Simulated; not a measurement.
**LiHf3Si: a trial structure relaxed**

Aim: relax LiHf3Si from this start, cubic perovskite type (Pm-3m, No. 221), and see where it ends.

Computed with an electronic-structure code (DFT PBE, scalar-relativistic, plane waves, PAW, unless a step's input says otherwise).

**1. Starting point**

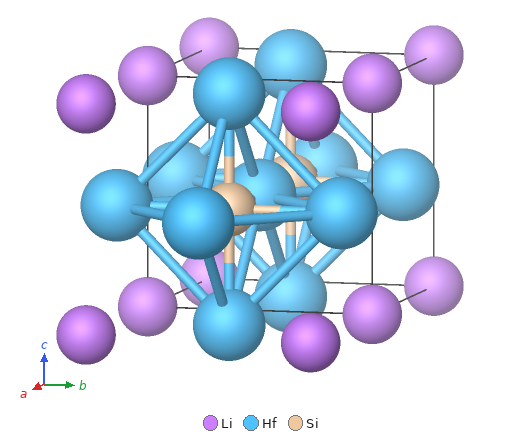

Start, viewed slightly off an axis; lithium purple, hafnium blue, silicon light orange. 2×1×1 cells are drawn. Atoms on the faces are drawn again on the opposite ones.

Structure file:

```xyz
5
Lattice="4.3310 0.0000 0.0000 0.0000 4.3310 0.0000 0.0000 0.0000 4.3310" Properties=species:S:1:pos:R:3 pbc="T T T"
Li    0.0000    0.0000    0.0000
Hf    0.0000    2.1655    2.1655
Hf    2.1655    0.0000    2.1655
Hf    2.1655    2.1655    0.0000
Si    2.1655    2.1655    2.1655
```

**2. Probe: one point at the start**

File input.yaml:

```yaml
crystal:
  lattice:
    - [4.3309805147, 0.0, 0.0]
    - [0.0, 4.3309805147, 0.0]
    - [0.0, 0.0, 4.3309805147]
  atoms:
    - { symbol: Li, position: [0.0, 0.0, 0.0] }
    - { symbol: Hf, position: [0.0, 0.5, 0.5] }
    - { symbol: Hf, position: [0.5, 0.0, 0.5] }
    - { symbol: Hf, position: [0.5, 0.5, 0.0] }
    - { symbol: Si, position: [0.5, 0.5, 0.5] }
basis:
  ecutwfc: 420
kpoints:
  mp_grid: { grid: [4, 4, 4] }
hamiltonian:
  xc: pbe
scf:
  occupations: { method: gaussian, width: 0.1 }
  lower_state_search: "off"
output:
  forces: true
  stress: true
  eigenvalues: true
```

The run is started by

```console
$ dft run input.yaml --threads 1 --pin off --max-ram 2560MiB --backend cpu --events-out ev --progress --plain --runs-dir out
```

What it wrote (excerpt; [...] marks lines left out):

```text
Warning: RAYON_NUM_THREADS=1 ignored (pool sized by the plan → 1); use --threads N
[...]
Pseudopotentials: kind: paw
Pseudopotential: Li, paw, valence charge 3, recommended cutoff 420 eV (normal), Li.paw
Pseudopotential: Hf, paw, valence charge 26, recommended cutoff 420 eV (normal), Hf.paw
Pseudopotential: Si, paw, valence charge 4, recommended cutoff 420 eV (normal), Si.paw
Functional definition: PBE
[...]
Crystal: 5 atoms, lattice volume = 81.238 Å³
Basis set: ecut = 420 eV, 1575 PW (Γ), exchange–correlation on 60×60×60 points (8 copies of the dense FFT grid, shifted against one another)
Bands: 51, of which v1, the nominal top of the filled ones, is band 43 counted from 1 (42 counted from 0)
Symmetry: 48 space group operations
[...]
SCF converged after 7 iterations
Free energy (F): -47996.594559 eV
[...]
E sigma→0 (E₀):  -47996.588993 eV
Entropy (-TS):   -0.011133 eV (-2.227 meV/atom)
Fermi energy:    18.020809 eV
[...]
--- Forces (eV/Å), atoms counted from 1 ---
  atom   1  Li    -0.00000000    -0.00000000    -0.00000000
  atom   2  Hf     0.00000000    -0.00000000    -0.00000000
  atom   3  Hf     0.00000000    -0.00000000    -0.00000000
  atom   4  Hf     0.00000000    -0.00000000     0.00000000
  atom   5  Si     0.00000000    -0.00000000     0.00000000
[...]
--- Stress (GPa, compression-positive) ---
       62.284660      -0.000000       0.000000
        0.000000      62.284660       0.000000
        0.000000      -0.000000      62.284660
  P = ⅓ Tr σ = 62.2847 GPa (622.847 kbar)
--- Band table (eV; the first three rows and the last of 10) ---
[...]
```

Wall time 2.3 s (1 thread of Arm Neoverse V2, shared host); peak memory 0.35 GiB.

From the probe: pressure 62.3 GPa, largest force 0.00 eV/Å, gap on this mesh none (metal). With stress or forces this large, a rough relaxation on a coarse mesh goes ahead of the careful one.

**3. Rough relaxation on the coarse mesh**

input.yaml, as its differences from that of step 2:

```diff
@@ -24 +24,6 @@
   eigenvalues: true
+relax:
+  adjacent_minimum: "off"
+  f_tol: 0.04
+  max_steps: 70
+  cell: { stress_tol: 0.4 }
```

The run is started by

```console
$ dft run input.yaml --threads 1 --pin off --max-ram 2560MiB --backend cpu --events-out ev --progress --plain --runs-dir out
```

What it wrote:

```text
Warning: RAYON_NUM_THREADS=1 ignored (pool sized by the plan → 1); use --threads N
Engine: dft, aarch64-unknown-linux-gnu
Pseudopotentials: kind: paw
Pseudopotential: Li, paw, valence charge 3, recommended cutoff 420 eV (normal), Li.paw
Pseudopotential: Hf, paw, valence charge 26, recommended cutoff 420 eV (normal), Hf.paw
Pseudopotential: Si, paw, valence charge 4, recommended cutoff 420 eV (normal), Si.paw
Functional definition: PBE
  parameter kappa = 0.804
  parameter beta = 0.06672455060314922
  exchange = pbe_x(kappa = kappa, mu = beta*pi^2/3)
  correlation = pbe_c(beta = beta)
Crystal: 5 atoms, lattice volume = 81.238 Å³
Basis set: ecut = 420 eV, 1575 PW (Γ), exchange–correlation on 60×60×60 points (8 copies of the dense FFT grid, shifted against one another)
Bands: 51, of which v1, the nominal top of the filled ones, is band 43 counted from 1 (42 counted from 0)
Symmetry: 48 space group operations
Space group: Pm-3m (ITA 221), of the structure as read, at distance tolerance 4.3e-5 Å
k-points: 10 of 64
Non-local potential: Li, projectors of the file, l = 0: 3, l = 1: 2, l = 2: 1
Non-local potential: Hf, projectors of the file, l = 0: 3, l = 1: 2, l = 2: 2, l = 3: 3
Non-local potential: Si, projectors of the file, l = 0: 2, l = 1: 2, l = 2: 2
PAW form: soft (Blöchl's): semilocal exchange-correlation on the pseudo side does not see the compensation charge
PAW one-centre angular grid: Li, 110 points (default); XC on 64 Gauss nodes
PAW one-centre angular grid: Hf, 590 points (default); XC on 64 Gauss nodes
PAW one-centre angular grid: Si, 110 points (default); XC on 64 Gauss nodes
Initial density: superposition of atomic densities (neutral atoms: chi_scale 0, normalization atom), corrected by the library's trained network
Initial wavefunctions: pseudopotential atomic-orbital guess
Functional: x = pbe(κ = 0.804, μ = 0.2195149727645171), c = pbe(β = 0.06672455060314922)
SCF iter   1: F=—  HF=-47996.641346 eV  |F-HF|=—  |Δ(HF+E_count)|=         —  Δρ=8.86e-3  dr2=1.68e-1  ethr=1.77e-3  ⟨swp⟩=5.7  Hψ=1706  notcnv=0
preconditioner: auto → Resta (q_TF=auto, 2.749 Å⁻¹)  ε∞=5.8  [insulator: Δε(μ)=0.310 eV  Ē_g=16.498 eV  σ=0.100 eV  W_gap=0.95  n_scr=26 (ndim 8)  ℏωp=36.2 eV  f_vac=0.000  D(μ)=1.11/eV (n_scr^D=6)  ε∞_Penn≈5.8]
SCF iter   2: F=—  HF=-47996.604423 eV  |F-HF|=—  |Δ(HF+E_count)|=   3.69e-2  Δρ=4.65e-3  dr2=4.06e-2  ethr=1.98e-4  ⟨swp⟩=1.4  Hψ=606  notcnv=0  defer=2
SCF iter   3: F=—  HF=-47996.594460 eV  |F-HF|=—  |Δ(HF+E_count)|=   9.96e-3  Δρ=9.20e-4  dr2=6.86e-4  ethr=4.77e-5  ⟨swp⟩=2.0  Hψ=597  notcnv=0  defer=2
SCF iter   4: F=—  HF=-47996.594559 eV  |F-HF|=—  |Δ(HF+E_count)|=   9.93e-5  Δρ=4.42e-4  dr2=1.12e-4  ethr=8.07e-7  ⟨swp⟩=2.1  Hψ=915  notcnv=0  defer=2
SCF iter   5: F=—  HF=-47996.594361 eV  |F-HF|=—  |Δ(HF+E_count)|=   1.97e-4  Δρ=7.90e-5  dr2=3.83e-6  ethr=1.32e-7  ⟨swp⟩=2.2  Hψ=916  notcnv=0  defer=2
SCF iter   6: F=—  HF=-47996.594560 eV  |F-HF|=—  |Δ(HF+E_count)|=   1.98e-4  Δρ=2.43e-5  dr2=4.99e-7  ethr=4.50e-9  ⟨swp⟩=2.1  Hψ=883  notcnv=0  defer=2
SCF iter   7: F=-47996.594559 eV  HF=-47996.594560 eV  |F-HF|=4.05e-8  |Δ(HF+E_count)|=   8.59e-8  Δρ=5.98e-6  dr2=3.17e-8  ethr=1.18e-10  ⟨swp⟩=9.6  Hψ=2303  notcnv=0
SCF 1 converged in 7 iterations: F = -47996.594559 eV  dr2 = 3.17e-8
relax step   1: F+E_penalty+E_count = -47996.59455946 eV  Δ(F+E_penalty+E_count) = +0.000e0 eV  max|allowed force component| = 6.516e-29 eV/Å  Δτ_max = 0.0000 Å  P = +62.285 GPa  Ω = 81.238 Å³  (7 SCF iters, dr2 threshold 1.00e-7 eV, accepted)
Crystal: 5 atoms, lattice volume = 93.708 Å³
Basis set: ecut = 420 eV, 1839 PW (Γ), exchange–correlation on 60×60×60 points (8 copies of the dense FFT grid, shifted against one another)
Initial density: handed on by an earlier stage of this run
Initial wavefunctions: those handed on with the density
iter 1 solved again at ethr=3.48e-4 eV; its pass at ethr=3.10e-3 eV (dr2=2.96e-1 eV) is discarded
SCF iter   1: F=—  HF=-48000.296983 eV  |F-HF|=—  |Δ(HF+E_count)|=         —  Δρ=1.09e-2  dr2=2.96e-1  ethr=3.48e-4  ⟨swp⟩=1.0  Hψ=2656  notcnv=0
preconditioner: auto → Resta (q_TF=auto, 2.684 Å⁻¹)  ε∞=5.2  [insulator: Δε(μ)=0.203 eV  Ē_g=16.516 eV  σ=0.100 eV  W_gap=0.77  n_scr=26 (ndim 8)  ℏωp=33.7 eV  f_vac=0.000  D(μ)=2.49/eV (n_scr^D=18)  ε∞_Penn≈5.2]
SCF iter   2: F=—  HF=-48000.224345 eV  |F-HF|=—  |Δ(HF+E_count)|=   7.26e-2  Δρ=4.97e-3  dr2=6.10e-2  ethr=3.48e-4  ⟨swp⟩=2.1  Hψ=632  notcnv=0
SCF iter   3: F=—  HF=-48000.210197 eV  |F-HF|=—  |Δ(HF+E_count)|=   1.41e-2  Δρ=1.17e-3  dr2=7.69e-4  ethr=7.17e-5  ⟨swp⟩=2.0  Hψ=869  notcnv=0
SCF iter   4: F=—  HF=-48000.207962 eV  |F-HF|=—  |Δ(HF+E_count)|=   2.23e-3  Δρ=8.16e-4  dr2=5.62e-4  ethr=9.05e-7  ⟨swp⟩=2.8  Hψ=1087  notcnv=0
SCF iter   5: F=—  HF=-48000.207795 eV  |F-HF|=—  |Δ(HF+E_count)|=   1.67e-4  Δρ=2.03e-4  dr2=5.03e-5  ethr=6.62e-7  ⟨swp⟩=2.0  Hψ=578  notcnv=0
SCF iter   6: F=—  HF=-48000.207951 eV  |F-HF|=—  |Δ(HF+E_count)|=   1.55e-4  Δρ=6.33e-5  dr2=2.90e-6  ethr=5.92e-8  ⟨swp⟩=2.1  Hψ=733  notcnv=0
SCF iter   7: F=—  HF=-48000.207954 eV  |F-HF|=—  |Δ(HF+E_count)|=   3.31e-6  Δρ=1.41e-5  dr2=1.44e-7  ethr=5.88e-10  ⟨swp⟩=9.6  Hψ=2686  notcnv=0
SCF iter   8: F=-48000.207954 eV  HF=-48000.207954 eV  |F-HF|=8.73e-10  |Δ(HF+E_count)|=   2.18e-7  Δρ=2.51e-6  dr2=5.29e-9  ethr=1.70e-10  ⟨swp⟩=4.9  Hψ=1865  notcnv=0
SCF 2 converged in 8 iterations: F = -48000.207954 eV  dr2 = 5.29e-9
relax step   2: F+E_penalty+E_count = -48000.20795401 eV  Δ(F+E_penalty+E_count) = -3.613e0 eV  max|allowed force component| = 1.846e-29 eV/Å  Δτ_max = 0.0000 Å  P = +32.662 GPa  Ω = 93.708 Å³  energy of the carried Pulay correction = -4.514e-3 eV  (8 SCF iters, dr2 threshold 5.00e-7 eV, accepted)
Crystal: 5 atoms, lattice volume = 107.392 Å³
Basis set: ecut = 420 eV, 2103 PW (Γ), exchange–correlation on 60×60×60 points (8 copies of the dense FFT grid, shifted against one another)
iter 1 solved again at ethr=3.36e-4 eV; its pass at ethr=3.10e-3 eV (dr2=2.86e-1 eV) is discarded
SCF iter   1: F=—  HF=-48002.133687 eV  |F-HF|=—  |Δ(HF+E_count)|=         —  Δρ=9.04e-3  dr2=2.86e-1  ethr=3.36e-4  ⟨swp⟩=1.0  Hψ=2626  notcnv=0
preconditioner: auto → Resta (q_TF=auto, 2.624 Å⁻¹)  ε∞=4.6  [insulator: Δε(μ)=0.126 eV  Ē_g=16.461 eV  σ=0.100 eV  W_gap=0.55  n_scr=26 (ndim 8)  ℏωp=31.4 eV  f_vac=0.000  D(μ)=1.62/eV (n_scr^D=6)  ε∞_Penn≈4.6]
SCF iter   2: F=—  HF=-48002.064046 eV  |F-HF|=—  |Δ(HF+E_count)|=   6.96e-2  Δρ=3.99e-3  dr2=4.81e-2  ethr=3.36e-4  ⟨swp⟩=2.1  Hψ=622  notcnv=0
SCF iter   3: F=—  HF=-48002.051870 eV  |F-HF|=—  |Δ(HF+E_count)|=   1.22e-2  Δρ=8.82e-4  dr2=8.10e-4  ethr=5.66e-5  ⟨swp⟩=2.0  Hψ=793  notcnv=0  defer=1
SCF iter   4: F=—  HF=-48002.052128 eV  |F-HF|=—  |Δ(HF+E_count)|=   2.58e-4  Δρ=3.78e-4  dr2=1.10e-4  ethr=9.53e-7  ⟨swp⟩=2.0  Hψ=926  notcnv=0  defer=1
SCF iter   5: F=—  HF=-48002.052247 eV  |F-HF|=—  |Δ(HF+E_count)|=   1.19e-4  Δρ=9.65e-5  dr2=1.65e-5  ethr=1.29e-7  ⟨swp⟩=3.1  Hψ=1187  notcnv=0  defer=1
SCF iter   6: F=—  HF=-48002.052237 eV  |F-HF|=—  |Δ(HF+E_count)|=   9.27e-6  Δρ=3.84e-5  dr2=3.08e-6  ethr=1.94e-8  ⟨swp⟩=2.0  Hψ=795  notcnv=0  defer=1
SCF iter   7: F=-48002.052237 eV  HF=-48002.052237 eV  |F-HF|=9.24e-8  |Δ(HF+E_count)|=   4.45e-7  Δρ=1.01e-5  dr2=2.28e-7  ethr=5.88e-10  ⟨swp⟩=8.1  Hψ=2680  notcnv=0
SCF 3 converged in 7 iterations: F = -48002.052237 eV  dr2 = 2.28e-7
relax step   3: F+E_penalty+E_count = -48002.05223688 eV  Δ(F+E_penalty+E_count) = -1.844e0 eV  max|allowed force component| = 3.270e-29 eV/Å  Δτ_max = 0.0000 Å  P = +12.066 GPa  Ω = 107.392 Å³  energy of the carried Pulay correction = -8.788e-3 eV  (7 SCF iters, dr2 threshold 5.00e-7 eV, accepted)
[... 12 lines left out ...]
relax step   4: F+E_penalty+E_count = -48002.46942019 eV  Δ(F+E_penalty+E_count) = -4.172e-1 eV  max|allowed force component| = 2.760e-29 eV/Å  Δτ_max = 0.0000 Å  P = +1.913 GPa  Ω = 117.412 Å³  energy of the carried Pulay correction = -1.155e-2 eV  (7 SCF iters, dr2 threshold 5.00e-7 eV, accepted)
[... 11 lines left out ...]
relax step   5: F+E_penalty+E_count = -48002.48227891 eV  Δ(F+E_penalty+E_count) = -1.286e-2 eV  max|allowed force component| = 2.464e-29 eV/Å  Δτ_max = 0.0000 Å  P = +0.151 GPa  Ω = 119.512 Å³  energy of the carried Pulay correction = -1.210e-2 eV  (6 SCF iters, dr2 threshold 5.00e-7 eV, accepted)
[... 12 lines left out ...]
relax step   6: F+E_penalty+E_count = -48002.55166809 eV  Δ(F+E_penalty+E_count) = -6.939e-2 eV  max|allowed force component| = 6.154e-29 eV/Å  Δτ_max = 0.0000 Å  P = +1.237 GPa  Ω = 119.512 Å³  stress off target by 1.24e0 GPa  SCF on the basis re-selected at this cell (its energy is not comparable with the rows above)  (7 SCF iters)
[... 11 lines left out ...]
relax step   7: F+E_penalty+E_count = -48002.55809265 eV  Δ(F+E_penalty+E_count) = -6.425e-3 eV  max|allowed force component| = 2.104e-29 eV/Å  Δτ_max = 0.0000 Å  P = +0.200 GPa  Ω = 121.020 Å³  energy of the carried Pulay correction = -2.893e-4 eV  (5 SCF iters, dr2 threshold 5.00e-7 eV, accepted)
iter 1 solved again at ethr=1.89e-7 eV; its pass at ethr=3.10e-3 eV (dr2=1.61e-4 eV) is discarded
SCF iter   1: F=—  HF=-48002.558398 eV  |F-HF|=—  |Δ(HF+E_count)|=         —  Δρ=2.16e-5  dr2=3.08e-7  ethr=1.89e-7  ⟨swp⟩=3.0  Hψ=2870  notcnv=0
preconditioner: auto → Resta (q_TF=auto, 2.572 Å⁻¹)  ε∞=6.2  [insulator: Δε(μ)=0.279 eV  Ē_g=11.406 eV  σ=0.100 eV  W_gap=0.87  n_scr=32 (ndim 8)  ℏωp=25.9 eV  f_vac=0.000  D(μ)=2.41/eV (n_scr^D=18)  ε∞_Penn≈6.2]
SCF iter   2: F=—  HF=-48002.558399 eV  |F-HF|=—  |Δ(HF+E_count)|=   1.05e-6  Δρ=1.53e-5  dr2=2.58e-7  ethr=3.62e-10  ⟨swp⟩=2.5  Hψ=1022  notcnv=0
SCF iter   3: F=—  HF=-48002.558400 eV  |F-HF|=—  |Δ(HF+E_count)|=   2.25e-7  Δρ=8.13e-6  dr2=9.16e-8  ethr=3.04e-10  ⟨swp⟩=2.0  Hψ=799  notcnv=0
SCF iter   4: F=—  HF=-48002.558400 eV  |F-HF|=—  |Δ(HF+E_count)|=   6.98e-8  Δρ=1.75e-6  dr2=4.26e-9  ethr=1.08e-10  ⟨swp⟩=2.0  Hψ=903  notcnv=0
SCF iter   5: F=-48002.558400 eV  HF=-48002.558400 eV  |F-HF|=1.38e-10  |Δ(HF+E_count)|=   4.47e-9  Δρ=5.98e-7  dr2=7.06e-10  ethr=3.76e-12  ⟨swp⟩=5.7  Hψ=1978  notcnv=0
SCF 8 converged in 5 iterations: F = -48002.558400 eV  dr2 = 7.06e-10
relax step   8: F+E_penalty+E_count = -48002.55839978 eV  Δ(F+E_penalty+E_count) = -3.071e-4 eV  max|allowed force component| = 1.787e-29 eV/Å  Δτ_max = 0.0000 Å  P = +0.198 GPa  Ω = 121.020 Å³  stress off target by 1.98e-1 GPa  SCF on the basis re-selected at this cell (its energy is not comparable with the rows above)  (5 SCF iters)
basis re-selected at this cell: Δ(F+E_penalty+E_count) = -3.071e-4 eV, ΔP = -0.001 GPa vs the last step (what re-selecting the basis moved, of the pressure what is left beyond the Pulay correction that the steps carried, after the strain that the cell walked since its last selection, with what the two solves' SCF thresholds leave and, on support functions, any second-order correction that the steps lacked; it is no measure of the basis error at this ecutwfc). This SCF's stress stands 1.98e-1 GPa from its target on what of the cell is left free (relax.cell.stress_tol is 4.00e-1 GPa) and its largest allowed force component is 1.79e-29 eV/Å (relax.f_tol is 4.00e-2 eV/Å): within both
SCF converged after 5 iterations
Free energy (F): -48002.558400 eV
Harris-Foulkes:  -48002.558400 eV  (|F-HF|=1.38e-10)
Internal energy: -48002.546351 eV  (E = F + TS)
E sigma→0 (E₀):  -48002.552375 eV
Entropy (-TS):   -0.012049 eV (-2.410 meV/atom)
Fermi energy:    11.497639 eV
--- Per-component energies (eV) ---
  E_band       = -598.781575
  E_kinetic    = 1325.492190
  E_local      = -20174.948332  (includes V_loc(G=0)·N_el)
  E_nonlocal   = -3739.653258
  E_hartree    = 9291.688036
  E_xc         = -961.619990
  E_vxc        = -853.138172  (∫ρ·V_xc dr)
  E_paw        = -21313.709057  (= ΣΔE_a)
  E_vpaw       = 4260.091199  (= ΣTr[D̂ρ^β])
  E_aug_tail   = 0.000017  (compensation charges beyond the density's cutoff)
  E_ewald      = -12429.795958
  E_smearing   = -0.012049  (= −TS)
  E_closure    = -0.000000  (closes the sum)
  Σ components = -48002.558400   (vs F -48002.558400, Δ=0.00e0)
--- Forces (eV/Å), atoms counted from 1 ---
  atom   1  Li    -0.00000000    -0.00000000     0.00000000
  atom   2  Hf    -0.00000000    -0.00000000     0.00000000
  atom   3  Hf    -0.00000000     0.00000000    -0.00000000
  atom   4  Hf    -0.00000000    -0.00000000     0.00000000
  atom   5  Si     0.00000000     0.00000000    -0.00000000
  max |Σ_I F_I| component: 4.63e-29 eV/Å
--- Stress (GPa, compression-positive) ---
        0.198434       0.000000       0.000000
        0.000000       0.198434       0.000000
        0.000000       0.000000       0.198434
  P = ⅓ Tr σ = 0.1984 GPa (1.984 kbar)
--- Band table (eV; the first three rows and the last of 10) ---
  k-point 0: bands = ["-50.7572", "-50.7416", "-50.7416", "-33.7085", "-19.4994", "-19.4994", "-19.4994", "-19.3957", "-19.3957", "-19.3957", "-19.2761", "-19.2761", "-19.2761", "-0.7933", "-0.7933", "-0.7933", "-0.7861", "-0.7861", "-0.7861", "-0.7190", "-0.7132", "-0.7132", "-0.7132", "-0.6964", "-0.6964", "-0.6867", "-0.6867", "-0.6867", "-0.6668", "-0.6668", "-0.6668", "-0.6647", "-0.6647", "-0.6647", "2.0016", "8.0552", "10.2587", "10.2587", "10.2587", "10.4936", "10.4936", "10.7241", "10.7241", "10.7241", "13.5174", "13.5174", "13.9629", "13.9629", "13.9629", "15.6285", "15.6285"]
  k-point 1: bands = ["-50.7552", "-50.7435", "-50.7416", "-33.7085", "-19.4831", "-19.4831", "-19.4736", "-19.4007", "-19.4007", "-19.3966", "-19.3089", "-19.2878", "-19.2878", "-0.7935", "-0.7921", "-0.7921", "-0.7870", "-0.7870", "-0.7861", "-0.7163", "-0.7130", "-0.7130", "-0.7130", "-0.6995", "-0.6965", "-0.6864", "-0.6841", "-0.6841", "-0.6740", "-0.6684", "-0.6684", "-0.6660", "-0.6660", "-0.6659", "2.3730", "8.1040", "9.0234", "10.0108", "10.0108", "10.3761", "10.8928", "10.9012", "10.9012", "10.9979", "13.1736", "13.5358", "13.6488", "13.8146", "13.8146", "15.0346", "16.1374"]
  k-point 2: bands = ["-50.7520", "-50.7466", "-50.7416", "-33.7085", "-19.4607", "-19.4607", "-19.4284", "-19.4110", "-19.4110", "-19.3975", "-19.3613", "-19.3003", "-19.3003", "-0.7936", "-0.7894", "-0.7894", "-0.7894", "-0.7894", "-0.7861", "-0.7128", "-0.7128", "-0.7126", "-0.7118", "-0.7043", "-0.6965", "-0.6840", "-0.6825", "-0.6795", "-0.6795", "-0.6729", "-0.6729", "-0.6670", "-0.6662", "-0.6662", "2.8521", "7.2403", "9.3379", "9.8551", "9.8551", "10.3089", "10.5115", "10.9680", "10.9680", "11.9449", "12.8003", "13.2972", "13.3338", "13.7915", "13.7915", "13.7923", "15.9524"]
  k-point 9: bands = ["-50.7466", "-50.7466", "-50.7466", "-33.7085", "-19.5736", "-19.4938", "-19.4938", "-19.4938", "-19.3304", "-19.3304", "-19.3304", "-19.2510", "-19.2510", "-0.7938", "-0.7938", "-0.7938", "-0.7855", "-0.7855", "-0.7855", "-0.7215", "-0.7215", "-0.7158", "-0.7061", "-0.7061", "-0.7061", "-0.6923", "-0.6866", "-0.6866", "-0.6866", "-0.6628", "-0.6628", "-0.6564", "-0.6564", "-0.6564", "5.0604", "6.8558", "6.8558", "6.8558", "10.1340", "11.6328", "11.6328", "11.6328", "12.3616", "12.3616", "12.3616", "12.5826", "12.5826", "12.5826", "14.6092", "14.6092", "15.9656"]
--- Relaxed structure (6 steps of the walk, 6 accepted, 2 SCFs on fresh bases) ---
  F+E_penalty+E_count = -48002.55839978 eV   max|allowed force component| = 1.787e-29 eV/Å   (the final SCF, on the basis selected at the relaxed cell)
  cell:  # Å, volume = 121.0198 Å³
    - [4.9463578860867585, 7.705725954574346e-33, -3.7234645591486564e-33]
    - [7.705725954574346e-33, 4.9463578860867585, -2.5679065925163148e-34]
    - [-3.5950692295228405e-33, -2.5679065925163148e-34, 4.9463578860867585]
  atoms:
    - { symbol: Li, position: [7.51567044076278e-36, -2.9529984064108508e-37, 1.0074935722778693e-36] }
    - { symbol: Hf, position: [-3.138284575131754e-36, 0.5, 0.5] }
    - { symbol: Hf, position: [0.5, 1.9686656050745158e-37, 0.5] }
    - { symbol: Hf, position: [0.5, 0.5, -4.400546636830484e-37] }
    - { symbol: Si, position: [0.5, 0.5, 0.5] }
```

It took 24 s on 1 thread of Arm Neoverse V2, shared host; peak memory 0.4 GiB.

Relaxation path:

```csv
step,energy from step 1 (eV/cell),largest force component (eV/Å),pressure (GPa),volume (Å³)
1,0.0000,0.0000,62.28,81.24
2,-3.6134,0.0000,32.66,93.71
3,-5.4577,0.0000,12.07,107.39
4,-5.8749,0.0000,1.91,117.41
5,-5.8877,0.0000,0.15,119.51
6,-5.9571,0.0000,1.24,119.51
7,-5.9635,0.0000,0.20,121.02
8,-5.9638,0.0000,0.20,121.02
```

Step 1 is the start. Steps 6, 8 each repeat the geometry before them on a plane-wave basis chosen anew, so the energy can jump there without any move.

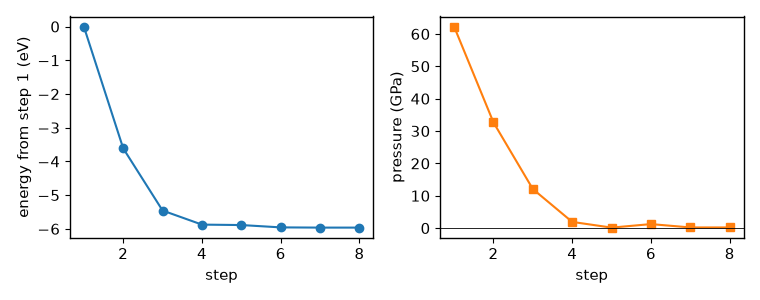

Energy and pressure along the relaxation.

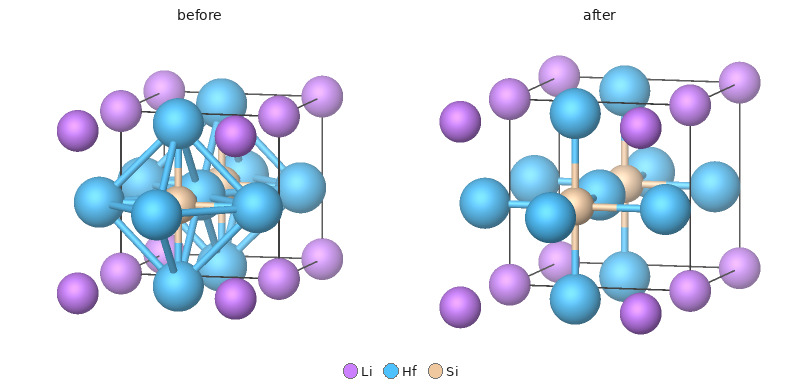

Before and after, at one scale.

|  | before | after | change |
| --- | --- | --- | --- |
| a (Å) | 4.331 | 4.946 | +14.2 % |
| b (Å) | 4.331 | 4.946 | +14.2 % |
| c (Å) | 4.331 | 4.946 | +14.2 % |
| volume (Å³/atom) | 16.25 | 24.20 | +49.0 % |
| shortest distance (Å) | 2.165 | 2.473 | +14.2 % |
| space group (0.01 Å) | Pm-3m | Pm-3m | same |

Forces and stress were held to the start's 48 operations: a distortion of lower symmetry was not tested.

[end of part 1 of 2]
